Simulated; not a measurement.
**C₃H₉N: geometry at several levels**

Aim: geometry at several levels, for C₃H₉N, with the cost of each level.

Method: the levels named in each step.

## (1) The starting structure

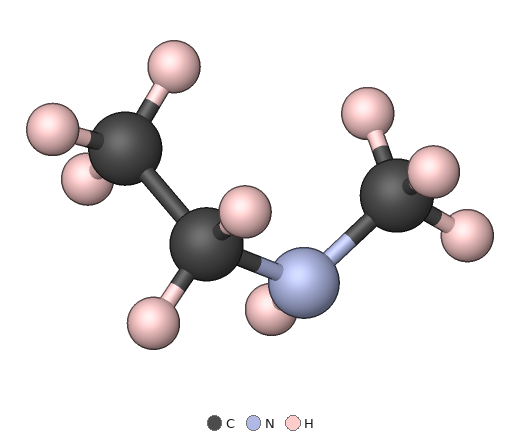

Start, viewed from a chosen angle; carbon dark grey, nitrogen light blue, hydrogen pink.

As a file:

```xyz
13

C     1.4543    0.7859   -0.3055
C     0.5687   -0.4353   -0.5768
N    -0.4613   -0.6962    0.4094
C    -1.5455    0.2637    0.4280
H     1.9384    0.6947    0.6656
H     2.2245    0.8630   -1.0684
H     0.8686    1.7021   -0.3174
H     1.1983   -1.3291   -0.6232
H     0.0734   -0.3208   -1.5450
H    -0.0402   -0.7573    1.3321
H    -2.0151    0.2737   -0.5561
H    -1.2422    1.2907    0.6778
H    -2.2844   -0.0621    1.1590
```

## (2) A rough first relaxation, PBE-D4/def2-SVP

This run stands in another session on the same molecule. It ended at:

```xyz
13

C     1.4516    0.7938   -0.3185
C     0.5840   -0.4509   -0.5661
N    -0.4802   -0.7145    0.3931
C    -1.5443    0.2715    0.4424
H     1.9605    0.7357    0.6674
H     2.2387    0.8938   -1.0943
H     0.8536    1.7280   -0.3328
H     1.2387   -1.3496   -0.6027
H     0.1168   -0.3793   -1.5747
H    -0.0812   -0.8554    1.3287
H    -2.0481    0.3234   -0.5474
H    -1.2409    1.3190    0.7051
H    -2.3117   -0.0425    1.1793
```

## (3) Relaxation, HF/STO-3G

input.yaml reads:

```yaml
crystal:
  periodic: [false, false, false]
  atoms:
    - { symbol: C, position_ang: [1.45155838, 0.79382607, -0.31845184] }
    - { symbol: C, position_ang: [0.58404492, -0.45092406, -0.56614687] }
    - { symbol: "N", position_ang: [-0.48018917, -0.71450968, 0.39313245] }
    - { symbol: C, position_ang: [-1.54430218, 0.27148984, 0.4423772] }
    - { symbol: H, position_ang: [1.96052252, 0.73570275, 0.66740738] }
    - { symbol: H, position_ang: [2.23868838, 0.89377277, -1.09431207] }
    - { symbol: H, position_ang: [0.85356572, 1.72803901, -0.33277899] }
    - { symbol: H, position_ang: [1.2386737, -1.34957787, -0.60268518] }
    - { symbol: H, position_ang: [0.1168445, -0.3792568, -1.57470353] }
    - { symbol: H, position_ang: [-0.08121, -0.85544724, 1.32869509] }
    - { symbol: H, position_ang: [-2.04810703, 0.32335169, -0.54739885] }
    - { symbol: H, position_ang: [-1.24091495, 1.31901412, 0.70511833] }
    - { symbol: H, position_ang: [-2.31166479, -0.0424806, 1.17933687] }
basis:
  gaussian: { orbitals: STO-3G }
hamiltonian:
  xc: hf
relax:
  f_tol: 0.004
  max_steps: 150
```

The run is started by

```sh
$ dft run input.yaml --threads 4 --pin off --max-ram 10240MiB --backend cpu --events-out ev --progress --plain --runs-dir out
```

Output:

```text
Warning: RAYON_NUM_THREADS=4 ignored (pool sized by the plan → 4); use --threads N
The last accepted step is kept in <dir> (removed where the run ends without a failure and the disk answers)
Engine: dft, x86_64-unknown-linux-gnu
Functional definition: HF
  exchange = exact_x
  correlation = 0
443 factors; integrals over basis functions are off by at most 1.5e-5 eV
mean field evaluation 1: about -4657.0500 eV, gradient 1.6e1 eV
mean field evaluation 2: about -4657.2657 eV, gradient 1.6e1 eV
mean field evaluation 4: about -4658.2393 eV, gradient 1.2e0 eV
mean field evaluation 8: about -4658.2453 eV, gradient 4.8e-6 eV
mean field -4658.24526195 eV, -171.1873559045 hartree, gradient 4.2e-5 eV, S^2 0.000000; 0 other end points of the search recorded, 0 dependent functions left out
the calculation of the forces begins
reference -4658.24526195 eV, -171.1873559045 hartree; 17, 17 occupied and 12, 12 virtual orbitals, 443 factors
relax step   1: F+E_penalty+E_count = -4658.24526195 eV  Δ(F+E_penalty+E_count) = +0.000e0 eV  max|allowed force component| = 1.911e0 eV/Å  Δτ_max = 0.0000 Å  (25 SCF iters, accepted)
these checks for a lower state are left out or cut short: starts, cluster_reference, orbital_swaps, neighbouring_geometries, increment
443 factors; integrals over basis functions are off by at most 1.5e-5 eV
mean field evaluation 16: about -4658.3883 eV, gradient 1.1e-5 eV
mean field -4658.38834226 eV, -171.1926140091 hartree, gradient 1.1e-5 eV, S^2 0.000000; 0 other end points of the search recorded, 0 dependent functions left out
the calculation of the forces begins
reference -4658.38834226 eV, -171.1926140091 hartree; 17, 17 occupied and 12, 12 virtual orbitals, 443 factors
relax step   2: F+E_penalty+E_count = -4658.38834226 eV  Δ(F+E_penalty+E_count) = -1.431e-1 eV  max|allowed force component| = 6.083e-1 eV/Å  Δτ_max = 0.0413 Å  (21 SCF iters, accepted)
these checks for a lower state are left out or cut short: starts, cluster_reference, orbital_swaps, neighbouring_geometries, increment
443 factors; integrals over basis functions are off by at most 1.5e-5 eV
mean field -4658.39959736 eV, -171.1930276264 hartree, gradient 1.3e-5 eV, S^2 0.000000; 0 other end points of the search recorded, 0 dependent functions left out
the calculation of the forces begins
reference -4658.39959736 eV, -171.1930276264 hartree; 17, 17 occupied and 12, 12 virtual orbitals, 443 factors
relax step   3: F+E_penalty+E_count = -4658.39959736 eV  Δ(F+E_penalty+E_count) = -1.126e-2 eV  max|allowed force component| = 1.032e-1 eV/Å  Δτ_max = 0.0233 Å  (21 SCF iters, accepted)
these checks for a lower state are left out or cut short: starts, cluster_reference, orbital_swaps, neighbouring_geometries, increment
443 factors; integrals over basis functions are off by at most 1.7e-5 eV
mean field -4658.40078616 eV, -171.1930713139 hartree, gradient 1.2e-5 eV, S^2 0.000000; 0 other end points of the search recorded, 0 dependent functions left out
the calculation of the forces begins
reference -4658.40078616 eV, -171.1930713139 hartree; 17, 17 occupied and 12, 12 virtual orbitals, 443 factors
relax step   4: F+E_penalty+E_count = -4658.40078616 eV  Δ(F+E_penalty+E_count) = -1.189e-3 eV  max|allowed force component| = 8.177e-2 eV/Å  Δτ_max = 0.0191 Å  (21 SCF iters, accepted)
these checks for a lower state are left out or cut short: starts, cluster_reference, orbital_swaps, neighbouring_geometries, increment
443 factors; integrals over basis functions are off by at most 1.7e-5 eV
mean field evaluation 32: about -4658.1942 eV, gradient 7.9e-4 eV
mean field -4658.40103158 eV, -171.1930803330 hartree, gradient 1.2e-5 eV, S^2 0.000000; 0 other end points of the search recorded, 0 dependent functions left out
the calculation of the forces begins
reference -4658.40103158 eV, -171.1930803330 hartree; 17, 17 occupied and 12, 12 virtual orbitals, 443 factors
relax step   5: F+E_penalty+E_count = -4658.40103158 eV  Δ(F+E_penalty+E_count) = -2.454e-4 eV  max|allowed force component| = 3.542e-2 eV/Å  Δτ_max = 0.0139 Å  (22 SCF iters, accepted)
these checks for a lower state are left out or cut short: starts, cluster_reference, orbital_swaps, neighbouring_geometries, increment
443 factors; integrals over basis functions are off by at most 1.7e-5 eV
mean field -4658.40107083 eV, -171.1930817755 hartree, gradient 1.2e-5 eV, S^2 0.000000; 0 other end points of the search recorded, 0 dependent functions left out
the calculation of the forces begins
reference -4658.40107083 eV, -171.1930817755 hartree; 17, 17 occupied and 12, 12 virtual orbitals, 443 factors
relax step   6: F+E_penalty+E_count = -4658.40107083 eV  Δ(F+E_penalty+E_count) = -3.925e-5 eV  max|allowed force component| = 8.214e-3 eV/Å  Δτ_max = 0.0053 Å  (22 SCF iters, accepted)
these checks for a lower state are left out or cut short: starts, cluster_reference, orbital_swaps, neighbouring_geometries, increment
443 factors; integrals over basis functions are off by at most 1.8e-5 eV
mean field -4658.40108536 eV, -171.1930823095 hartree, gradient 1.2e-5 eV, S^2 0.000000; 0 other end points of the search recorded, 0 dependent functions left out
the calculation of the forces begins
reference -4658.40108536 eV, -171.1930823095 hartree; 17, 17 occupied and 12, 12 virtual orbitals, 443 factors
relax step   7: F+E_penalty+E_count = -4658.40108536 eV  Δ(F+E_penalty+E_count) = -1.453e-5 eV  max|allowed force component| = 6.533e-3 eV/Å  Δτ_max = 0.0056 Å  (22 SCF iters, accepted)
these checks for a lower state are left out or cut short: starts, cluster_reference, orbital_swaps, neighbouring_geometries, increment
443 factors; integrals over basis functions are off by at most 1.8e-5 eV
mean field -4658.40108789 eV, -171.1930824023 hartree, gradient 1.2e-5 eV, S^2 0.000000; 0 other end points of the search recorded, 0 dependent functions left out
the calculation of the forces begins
reference -4658.40108789 eV, -171.1930824023 hartree; 17, 17 occupied and 12, 12 virtual orbitals, 443 factors
relax step   8: F+E_penalty+E_count = -4658.40108789 eV  Δ(F+E_penalty+E_count) = -2.525e-6 eV  max|allowed force component| = 5.445e-3 eV/Å  Δτ_max = 0.0028 Å  (22 SCF iters, accepted)
these checks for a lower state are left out or cut short: starts, cluster_reference, orbital_swaps, neighbouring_geometries, increment
443 factors; integrals over basis functions are off by at most 1.8e-5 eV
mean field evaluation 64: about -4658.4011 eV, gradient 1.2e-5 eV
mean field -4658.40109070 eV, -171.1930825056 hartree, gradient 1.2e-5 eV, S^2 0.000000; 0 other end points of the search recorded, 0 dependent functions left out
the calculation of the forces begins
reference -4658.40109070 eV, -171.1930825056 hartree; 17, 17 occupied and 12, 12 virtual orbitals, 443 factors
relax step   9: F+E_penalty+E_count = -4658.40109070 eV  Δ(F+E_penalty+E_count) = -2.813e-6 eV  max|allowed force component| = 2.442e-3 eV/Å  Δτ_max = 0.0015 Å  (22 SCF iters, accepted)
443 factors; integrals over basis functions are off by at most 1.8e-5 eV
mean field -4658.40109070 eV, -171.1930825056 hartree, gradient 1.2e-5 eV, S^2 0.000000; 1 other end points of the search recorded, 0 dependent functions left out
the calculation of the forces begins
reference -4658.40109070 eV, -171.1930825056 hartree; 17, 17 occupied and 12, 12 virtual orbitals, 443 factors
Total energy: -4658.40109070 eV, -171.1930825056 hartree
Atom 0 at     1.438168     0.797840    -0.312178 Å, force    -0.000311     0.000097     0.000447 eV/Å
Atom 1 at     0.581045    -0.459573    -0.593276 Å, force    -0.000950     0.000588    -0.000272 eV/Å
Atom 2 at    -0.485942    -0.757629     0.398703 Å, force     0.001069    -0.000397     0.002442 eV/Å
Atom 3 at    -1.549478     0.275601     0.442642 Å, force     0.000825     0.000519    -0.002003 eV/Å
Atom 4 at     1.885861     0.743662     0.676021 Å, force     0.000020     0.000232    -0.000164 eV/Å
Atom 5 at     2.237147     0.868082    -1.043803 Å, force    -0.000422    -0.000373     0.000214 eV/Å
Atom 6 at     0.845528     1.704613    -0.371305 Å, force    -0.000207     0.000435     0.000121 eV/Å
Atom 7 at     1.238315    -1.330252    -0.628237 Å, force    -0.000884    -0.000224     0.000286 eV/Å
Atom 8 at     0.110774    -0.366548    -1.572977 Å, force     0.000443    -0.000246    -0.000327 eV/Å
Atom 9 at    -0.043516    -0.786737     1.331998 Å, force     0.000466    -0.000929    -0.000750 eV/Å
Atom 10 at    -2.021261     0.345090    -0.535995 Å, force    -0.000458     0.000405     0.000081 eV/Å
Atom 11 at    -1.194668     1.269938     0.723051 Å, force     0.000008     0.000341     0.000140 eV/Å
Atom 12 at    -2.304464    -0.031087     1.164947 Å, force     0.000400    -0.000448    -0.000215 eV/Å
Dipole moment:     0.124374     0.242726     0.062911 e Å
```

It took 6.9 s on 4 threads of Intel Xeon at 2.50GHz (Skylake/Cascade Lake), shared host; peak memory 0.1 GiB.

Relaxation path:

```csv
step,energy from step 1 (eV),largest force component (eV/Å)
1,0.0000,1.9108
2,-0.1431,0.6083
3,-0.1543,0.1032
4,-0.1555,0.0818
5,-0.1558,0.0354
6,-0.1558,0.0082
7,-0.1558,0.0065
8,-0.1558,0.0054
9,-0.1558,0.0024
```

Step 1 is the start.

Before: Bond lengths: C1–C2 1.537 Å, C2–N3 1.457 Å, N3–C4 1.452 Å, C1–H5 1.111 Å, C1–H6 1.110 Å, C1–H7 1.109 Å, C2–H8 1.112 Å, C2–H9 1.114 Å, N3–H10 1.027 Å, C4–H11 1.112 Å, C4–H12 1.122 Å, C4–H13 1.109 Å. Angles (14 of 21 angles, heavy atoms first): C1–C2–N3 116.9°, C2–N3–C4 115.8°, C1–C2–H8 109.1°, C1–C2–H9 109.3°, N3–C2–H8 107.8°, N3–C2–H9 107.5°, C2–C1–H5 111.0°, C2–C1–H6 111.1°, C2–C1–H7 112.1°, C2–N3–H10 109.9°, C4–N3–H10 110.3°, N3–C4–H11 109.5°, N3–C4–H12 116.4°, N3–C4–H13 109.7°.

After: Bond lengths: C1–C2 1.548 Å, C2–N3 1.487 Å, N3–C4 1.483 Å, C1–H5 1.086 Å, C1–H6 1.086 Å, C1–H7 1.085 Å, C2–H8 1.091 Å, C2–H9 1.091 Å, N3–H10 1.033 Å, C4–H11 1.089 Å, C4–H12 1.092 Å, C4–H13 1.089 Å. Angles (14 of 21 angles, heavy atoms first): C1–C2–N3 116.0°, C2–N3–C4 113.2°, C1–C2–H8 108.7°, C1–C2–H9 109.4°, N3–C2–H8 107.1°, N3–C2–H9 107.9°, C2–C1–H5 110.7°, C2–C1–H6 109.7°, C2–C1–H7 111.5°, C2–N3–H10 107.5°, C4–N3–H10 107.4°, N3–C4–H11 109.2°, N3–C4–H12 114.1°, N3–C4–H13 108.7°.

## (4) Relaxation, HF/6-31G*

input.yaml, as its differences from that of step 3:

```diff
@@ -17,3 +17,3 @@
 basis:
-  gaussian: { orbitals: STO-3G }
+  gaussian: { orbitals: "6-31G*" }
 hamiltonian:
```

The run is started by

```sh
$ dft run input.yaml --threads 4 --pin off --max-ram 10240MiB --backend cpu --events-out ev --progress --plain --runs-dir out
```

Output:

```text
Warning: RAYON_NUM_THREADS=4 ignored (pool sized by the plan → 4); use --threads N
[... 5 set-up lines as earlier in the session ...]
965 factors; integrals over basis functions are off by at most 4.2e-4 eV
mean field evaluation 1: about -4712.6025 eV, gradient 2.9e1 eV
mean field evaluation 2: about -4712.6764 eV, gradient 2.9e1 eV
mean field evaluation 4: about -4714.8791 eV, gradient 3.6e0 eV
mean field evaluation 8: about -4714.9118 eV, gradient 1.6e-1 eV
mean field -4714.91188042 eV, -173.2698157232 hartree, gradient 1.3e-5 eV, S^2 0.000000; 0 other end points of the search recorded, 0 dependent functions left out
the calculation of the forces begins
reference -4714.91188042 eV, -173.2698157232 hartree; 17, 17 occupied and 61, 61 virtual orbitals, 965 factors
relax step   1: F+E_penalty+E_count = -4714.91188042 eV  Δ(F+E_penalty+E_count) = +0.000e0 eV  max|allowed force component| = 1.038e0 eV/Å  Δτ_max = 0.0000 Å  (34 SCF iters, accepted)
these checks for a lower state are left out or cut short: starts, cluster_reference, orbital_swaps, neighbouring_geometries, increment
965 factors; integrals over basis functions are off by at most 3.8e-4 eV
mean field evaluation 16: about -4715.0230 eV, gradient 1.1e-4 eV
mean field -4715.02297963 eV, -173.2738985440 hartree, gradient 1.8e-5 eV, S^2 0.000000; 0 other end points of the search recorded, 0 dependent functions left out
the calculation of the forces begins
reference -4715.02297963 eV, -173.2738985440 hartree; 17, 17 occupied and 61, 61 virtual orbitals, 965 factors
relax step   2: F+E_penalty+E_count = -4715.02297963 eV  Δ(F+E_penalty+E_count) = -1.111e-1 eV  max|allowed force component| = 2.478e-1 eV/Å  Δτ_max = 0.0323 Å  (31 SCF iters, accepted)
these checks for a lower state are left out or cut short: starts, cluster_reference, orbital_swaps, neighbouring_geometries, increment
965 factors; integrals over basis functions are off by at most 3.8e-4 eV
mean field -4715.02920680 eV, -173.2741273885 hartree, gradient 1.8e-5 eV, S^2 0.000000; 0 other end points of the search recorded, 0 dependent functions left out
the calculation of the forces begins
reference -4715.02920680 eV, -173.2741273885 hartree; 17, 17 occupied and 61, 61 virtual orbitals, 965 factors
relax step   3: F+E_penalty+E_count = -4715.02920680 eV  Δ(F+E_penalty+E_count) = -6.227e-3 eV  max|allowed force component| = 3.556e-2 eV/Å  Δτ_max = 0.0110 Å  (32 SCF iters, accepted)
these checks for a lower state are left out or cut short: starts, cluster_reference, orbital_swaps, neighbouring_geometries, increment
965 factors; integrals over basis functions are off by at most 3.8e-4 eV
mean field evaluation 32: about -4715.0293 eV, gradient 1.6e-5 eV
mean field -4715.02933116 eV, -173.2741319584 hartree, gradient 1.6e-5 eV, S^2 0.000000; 0 other end points of the search recorded, 0 dependent functions left out
the calculation of the forces begins
reference -4715.02933116 eV, -173.2741319584 hartree; 17, 17 occupied and 61, 61 virtual orbitals, 965 factors
relax step   4: F+E_penalty+E_count = -4715.02933116 eV  Δ(F+E_penalty+E_count) = -1.244e-4 eV  max|allowed force component| = 1.241e-2 eV/Å  Δτ_max = 0.0039 Å  (24 SCF iters, accepted)
these checks for a lower state are left out or cut short: starts, cluster_reference, orbital_swaps, neighbouring_geometries, increment
965 factors; integrals over basis functions are off by at most 3.8e-4 eV
mean field -4715.02936377 eV, -173.2741331568 hartree, gradient 2.1e-5 eV, S^2 0.000000; 0 other end points of the search recorded, 0 dependent functions left out
the calculation of the forces begins
reference -4715.02936377 eV, -173.2741331568 hartree; 17, 17 occupied and 61, 61 virtual orbitals, 965 factors
relax step   5: F+E_penalty+E_count = -4715.02936377 eV  Δ(F+E_penalty+E_count) = -3.261e-5 eV  max|allowed force component| = 4.967e-3 eV/Å  Δτ_max = 0.0059 Å  (23 SCF iters, accepted)
these checks for a lower state are left out or cut short: starts, cluster_reference, orbital_swaps, neighbouring_geometries, increment
965 factors; integrals over basis functions are off by at most 3.8e-4 eV
mean field -4715.02937615 eV, -173.2741336118 hartree, gradient 2.6e-5 eV, S^2 0.000000; 0 other end points of the search recorded, 0 dependent functions left out
the calculation of the forces begins
reference -4715.02937615 eV, -173.2741336118 hartree; 17, 17 occupied and 61, 61 virtual orbitals, 965 factors
relax step   6: F+E_penalty+E_count = -4715.02937615 eV  Δ(F+E_penalty+E_count) = -1.238e-5 eV  max|allowed force component| = 1.837e-3 eV/Å  Δτ_max = 0.0036 Å  (22 SCF iters, accepted)
these checks for a lower state are left out or cut short: starts, cluster_reference, orbital_swaps, neighbouring_geometries, increment
965 factors; integrals over basis functions are off by at most 3.8e-4 eV
mean field -4715.02938147 eV, -173.2741338072 hartree, gradient 1.3e-5 eV, S^2 0.000000; 0 other end points of the search recorded, 0 dependent functions left out
the calculation of the forces begins
reference -4715.02938147 eV, -173.2741338072 hartree; 17, 17 occupied and 61, 61 virtual orbitals, 965 factors
relax step   7: F+E_penalty+E_count = -4715.02938147 eV  Δ(F+E_penalty+E_count) = -5.318e-6 eV  max|allowed force component| = 1.969e-3 eV/Å  Δτ_max = 0.0040 Å  (22 SCF iters, accepted)
965 factors; integrals over basis functions are off by at most 3.8e-4 eV
mean field -4715.02938147 eV, -173.2741338072 hartree, gradient 1.3e-5 eV, S^2 0.000000; 1 other end points of the search recorded, 0 dependent functions left out
the calculation of the forces begins
reference -4715.02938147 eV, -173.2741338072 hartree; 17, 17 occupied and 61, 61 virtual orbitals, 965 factors
Total energy: -4715.02938147 eV, -173.2741338072 hartree
Atom 0 at     1.444206     0.793901    -0.320190 Å, force    -0.000397    -0.000263     0.000162 eV/Å
Atom 1 at     0.578390    -0.444808    -0.569958 Å, force     0.001108     0.000642     0.000780 eV/Å
Atom 2 at    -0.472867    -0.703008     0.396411 Å, force    -0.001183     0.000463     0.000204 eV/Å
Atom 3 at    -1.540974     0.273175     0.442762 Å, force     0.001969    -0.001322    -0.000188 eV/Å
Atom 4 at     1.922673     0.742743     0.654782 Å, force    -0.000583    -0.000062    -0.000174 eV/Å
Atom 5 at     2.227497     0.867242    -1.069296 Å, force    -0.000339    -0.000128    -0.000064 eV/Å
Atom 6 at     0.865233     1.710613    -0.359643 Å, force     0.000120    -0.000124    -0.000140 eV/Å
Atom 7 at     1.216921    -1.322418    -0.598290 Å, force    -0.000331    -0.000134     0.000148 eV/Å
Atom 8 at     0.114520    -0.372052    -1.549453 Å, force     0.000377     0.000008    -0.000356 eV/Å
Atom 9 at    -0.079784    -0.830148     1.308402 Å, force     0.000195     0.000327    -0.000791 eV/Å
Atom 10 at    -2.012979     0.332819    -0.532543 Å, force    -0.000636     0.000367     0.000291 eV/Å
Atom 11 at    -1.231993     1.280476     0.725780 Å, force    -0.000159    -0.000082     0.000152 eV/Å
Atom 12 at    -2.293331    -0.055536     1.150826 Å, force    -0.000140     0.000307    -0.000023 eV/Å
Dipole moment:     0.105544     0.182778     0.081080 e Å
```

Run time: 12 s. Hardware: 4 threads of Intel Xeon at 2.50GHz (Skylake/Cascade Lake), shared host; peak memory 0.15 GiB.

Relaxation path:

```
step  energy from step 1 (eV)  largest force component (eV/Å)
   1                   0.0000                          1.0376
   2                  -0.1111                          0.2478
   3                  -0.1173                          0.0356
   4                  -0.1175                          0.0124
   5                  -0.1175                          0.0050
   6                  -0.1175                          0.0018
   7                  -0.1175                          0.0020
```

Step 1 is the start.

Before: Bond lengths: C1–C2 1.537 Å, C2–N3 1.457 Å, N3–C4 1.452 Å, C1–H5 1.111 Å, C1–H6 1.110 Å, C1–H7 1.109 Å, C2–H8 1.112 Å, C2–H9 1.114 Å, N3–H10 1.027 Å, C4–H11 1.112 Å, C4–H12 1.122 Å, C4–H13 1.109 Å. Angles (14 of 21 angles, heavy atoms first): C1–C2–N3 116.9°, C2–N3–C4 115.8°, C1–C2–H8 109.1°, C1–C2–H9 109.3°, N3–C2–H8 107.8°, N3–C2–H9 107.5°, C2–C1–H5 111.0°, C2–C1–H6 111.1°, C2–C1–H7 112.1°, C2–N3–H10 109.9°, C4–N3–H10 110.3°, N3–C4–H11 109.5°, N3–C4–H12 116.4°, N3–C4–H13 109.7°.

After: Bond lengths: C1–C2 1.532 Å, C2–N3 1.451 Å, N3–C4 1.448 Å, C1–H5 1.087 Å, C1–H6 1.086 Å, C1–H7 1.085 Å, C2–H8 1.086 Å, C2–H9 1.086 Å, N3–H10 1.001 Å, C4–H11 1.085 Å, C4–H12 1.091 Å, C4–H13 1.084 Å. Angles (14 of 21 angles, heavy atoms first): C1–C2–N3 116.4°, C2–N3–C4 115.8°, C1–C2–H8 109.0°, C1–C2–H9 109.5°, N3–C2–H8 107.4°, N3–C2–H9 107.6°, C2–C1–H5 110.9°, C2–C1–H6 110.5°, C2–C1–H7 112.1°, C2–N3–H10 110.2°, C4–N3–H10 110.3°, N3–C4–H11 109.2°, N3–C4–H12 115.0°, N3–C4–H13 109.2°.

[end of part 1 of 2]
